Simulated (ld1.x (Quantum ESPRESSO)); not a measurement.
**A TM potential for hafnium, from input to tests**

Do these settings give a usable potential? It is generated, then checked for transferability, scattering, ghosts and hardness.

Program: ld1.x (Quantum ESPRESSO) 7.5. Reference atom: LDA (PW92), scalar-relativistic, spherical and spin-unpolarised. All values are calculated.

**1. The design**

The settings as typed:

| Quantity | Value |
| --- | --- |
| element | hafnium (Hf, Z = 72) |
| type | norm-conserving Troullier–Martins (Kleinman–Bylander form) |
| frozen core | [Xe] |
| valence charge | 18 |
| reference configuration | 4f14 5d2 6s1 6p1 |
| partial waves | 6s (bound): rc 2.35 bohr; 6p (bound): rc 3.25 bohr; 4f (bound): rc 1.20 bohr; 5d (bound): rc 2.70 bohr |
| local potential | the d channel |
| core correction | a·sin(br)/r model core, default radius (core density twice the valence density) |

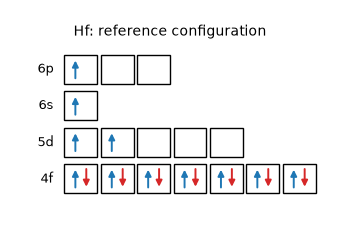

The outer shells as boxes. The arrows follow Hund's rule for the drawing; the calculation itself is spin-unpolarised.

The nodes and maxima of the atom's own shells, from an earlier all-electron run, set the scale for the radii.

All-electron outer shells of the reference configuration (LDA (PW92), scalar-relativistic, ld1.x):

```json
{"shell": "5s", "level (eV)": "-68.66", "outermost node (bohr)": "0.55", "outermost maximum (bohr)": "1.01"}
{"shell": "5p", "level (eV)": "-37.19", "outermost node (bohr)": "0.60", "outermost maximum (bohr)": "1.16"}
{"shell": "4f", "level (eV)": "-18.52", "outermost node (bohr)": "–", "outermost maximum (bohr)": "0.45"}
{"shell": "6s", "level (eV)": "-6.19", "outermost node (bohr)": "1.36", "outermost maximum (bohr)": "2.82"}
{"shell": "5d", "level (eV)": "-4.09", "outermost node (bohr)": "0.67", "outermost maximum (bohr)": "1.69"}
{"shell": "6p", "level (eV)": "-2.16", "outermost node (bohr)": "1.65", "outermost maximum (bohr)": "3.95"}
```

**2. Generation**

Contents of Hf.in:

```
 &input
   title='Hf', zed=72., rel=1, dft='PW', iswitch=3,
   config='[Xe] 4f14 5d2 6s1 6p1',
   nld=4, rlderiv=3.55, eminld=-3.0, emaxld=5.0, deld=0.02
 /
 &inputp
   pseudotype=2, tm=.true., lloc=2,
   nlcc=.true.,
   file_pseudopw='Hf.UPF', file_wfcaegen='ae.wfc', file_wfcncgen='nc.wfc', file_beta='beta', file_chi='chi'
 /
4
6S  1  0   1.00   0.00  2.35  2.35  0.0
6P  2  1   1.00   0.00  3.25  3.25  0.0
4F  4  3  14.00   0.00  1.20  1.20  0.0
5D  3  2   2.00   0.00  2.70  2.70  0.0
 &test
   configts(1)='4f14 5d2 6s1 6p1'
 /
```

Run with:

```bash
$ ld1.x < Hf.in > Hf.out
```

The output, Hf.out (without the banner and most projector matrices):

```text
     Program LD1 v.7.5
     --------------------------- All-electron run ----------------------------

     Hf
     scalar relativistic calculation

     atomic number is 72.00
     dft =PW   lsd =0 sic =0 latt =0  beta=0.20 tr2=1.0E-14
     Exchange-correlation= PW
                           (   1   4   0   0   0   0   0)
     mesh =1271 r(mesh) =  99.31870 a.u. xmin = -7.00 dx = 0.01250
     1 Ry =  13.60569312 eV, c = 137.03599908

     n l     nl                  e(Ry)          e(Ha)          e(eV)
     1 0     1S 1( 2.00)     -4794.5872     -2397.2936    -65233.6817
     2 0     2S 1( 2.00)      -820.1390      -410.0695    -11158.5592
     2 1     2P 1( 6.00)      -720.4164      -360.2082     -9801.7640
     3 0     3S 1( 2.00)      -186.9141       -93.4571     -2543.0965
     3 1     3P 1( 6.00)      -157.1276       -78.5638     -2137.8298
     4 0     4S 1( 2.00)       -37.6945       -18.8473      -512.8601
     4 1     4P 1( 6.00)       -27.9179       -13.9590      -379.8428
     3 2     3D 1(10.00)      -121.8130       -60.9065     -1657.3506
     5 0     5S 1( 2.00)        -5.0466        -2.5233       -68.6618
     5 1     5P 1( 6.00)        -2.7336        -1.3668       -37.1931
     4 2     4D 1(10.00)       -15.2842        -7.6421      -207.9527
     4 3     4F 1(14.00)        -1.3612        -0.6806       -18.5195
     5 2     5D 1( 2.00)        -0.3005        -0.1503        -4.0891
     6 0     6S 1( 1.00)        -0.4551        -0.2276        -6.1920
     6 1     6P 1( 1.00)        -0.1585        -0.0792        -2.1559

     final scf error:  8.3E-15 reached in  24 iterations

     Etot =  -30138.111531 Ry,  -15069.055766 Ha, -410049.896803 eV

     Ekin =   33018.112429 Ry,   16509.056215 Ha,  449234.305210 eV
     Encl =  -74363.525342 Ry,  -37181.762671 Ha,-1011767.305348 eV
     Eh   =   11804.326611 Ry,    5902.163306 Ha,  160606.045397 eV
     Exc  =    -597.025230 Ry,    -298.512615 Ha,   -8122.942062 eV

     normalization and overlap integrals

     s(1S/1S) =  1.000000  <r> =   0.0190  <r2> =    0.0005  r(max) =   0.0120
     s(2S/2S) =  1.000000  <r> =   0.0804  <r2> =    0.0076  r(max) =   0.0679
     s(2P/2P) =  1.000000  <r> =   0.0717  <r2> =    0.0063  r(max) =   0.0556
     s(3S/3S) =  1.000000  <r> =   0.2088  <r2> =    0.0499  r(max) =   0.1917
     s(3P/3P) =  1.000000  <r> =   0.2087  <r2> =    0.0505  r(max) =   0.1893
     s(4S/4S) =  1.000000  <r> =   0.4685  <r2> =    0.2479  r(max) =   0.4375
     s(4P/4P) =  1.000000  <r> =   0.4979  <r2> =    0.2822  r(max) =   0.4599
     s(3D/3D) =  1.000000  <r> =   0.1890  <r2> =    0.0419  r(max) =   0.1550
     s(5S/5S) =  1.000000  <r> =   1.1342  <r2> =    1.4485  r(max) =   1.0109
     s(5P/5P) =  1.000000  <r> =   1.3417  <r2> =    2.0489  r(max) =   1.1599
     s(4D/4D) =  1.000000  <r> =   0.5354  <r2> =    0.3327  r(max) =   0.4716
     s(4F/4F) =  1.000000  <r> =   0.6770  <r2> =    0.5946  r(max) =   0.4542
     s(5D/5D) =  1.000000  <r> =   2.3865  <r2> =    7.0317  r(max) =   1.6876
     s(6S/6S) =  1.000000  <r> =   3.3471  <r2> =   12.7600  r(max) =   2.8175
     s(6P/6P) =  1.000000  <r> =   4.8221  <r2> =   26.8733  r(max) =   3.9485

     ------------------------ End of All-electron run ------------------------

     --------------------- Generating NC pseudopotential ---------------------

      Generating local pot.: lloc=2, matching radius rcloc =   2.7000

      Computing core charge for nlcc:

       r > 0.55 : true rho core
       r < 0.55 : rho core = a sin(br)/r    a= 111.51  b=   4.47

      Integrated core pseudo-charge :  28.72

      Wfc   6S  rcut= 2.336  Using Troullier-Martins method

      Wfc   6P  rcut= 3.233  Using Troullier-Martins method

      Wfc   4F  rcut= 1.189  Using Troullier-Martins method

     ------------------- End of pseudopotential generation -------------------

     [... the all-electron block is printed once more ...]


     Computing logarithmic derivative in   3.55055

       Warning: n=4, l=3 expected 0 nodes, found 1
       Setting wfc to zero for this iteration
       (This warning will only be printed once per wavefunction)

     Computing logarithmic derivative in   3.55055
     Computing the partial wave expansion
     R is outside the sphere for l=    0 j= 0.00
     R is outside the sphere for l=    1 j= 0.00
       no projector for channel:   2
     R is outside the sphere for l=    3 j= 0.00

     ---------------------- Testing the pseudopotential ----------------------

     Hf
     scalar relativistic calculation

     atomic number is 72.00   valence charge is 18.00
     dft =PW   lsd =0 sic =0 latt =0  beta=0.20 tr2=1.0E-14
     mesh =1271 r(mesh) =  99.31870 xmin = -7.00 dx = 0.01250

     n l     nl             e AE (Ry)        e PS (Ry)    De AE-PS (Ry)
     4 3     4F   1(14.00)       -1.36116       -1.36116        0.00000
     3 2     5D   1( 2.00)       -0.30055       -0.30055        0.00000
     1 0     6S   1( 1.00)       -0.45510       -0.45510       -0.00000
     2 1     6P   1( 1.00)       -0.15845       -0.15845       -0.00000

     eps = 4.9E-15  iter = 14

     Etot =  -30138.111531 Ry,  -15069.055766 Ha, -410049.896803 eV
     Etotps =  -401.295079 Ry,    -200.647540 Ha,   -5459.897697 eV

     Ekin =     596.431573 Ry,     298.215787 Ha,    8114.864957 eV
     Encl =    -656.094790 Ry,    -328.047395 Ha,   -8926.624370 eV
     Ehrt =     297.371013 Ry,     148.685506 Ha,    4045.938744 eV
     Ecxc =    -145.501411 Ry,     -72.750705 Ha,   -1979.647547 eV
     (Ecc =     -88.117902 Ry,     -44.058951 Ha,   -1198.905134 eV)
     Epseu=    -493.501464 Ry,    -246.750732 Ha,   -6714.429481 eV

     ---------------------- End of pseudopotential test ----------------------
```

Wall time 3 s (1 thread of Neoverse-V1, shared host). (Generation and the later configuration tests together.)

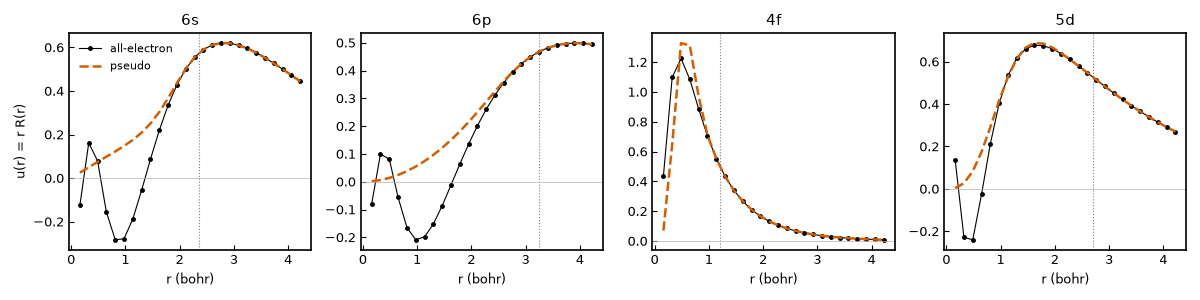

Bound waves of the atom and their pseudo partners (6s, 6p, 4f, 5d), with the matching radii dotted. The curves join 26 sampled radii, too few to resolve the innermost nodes.

(Continued in part 2 of 2.)
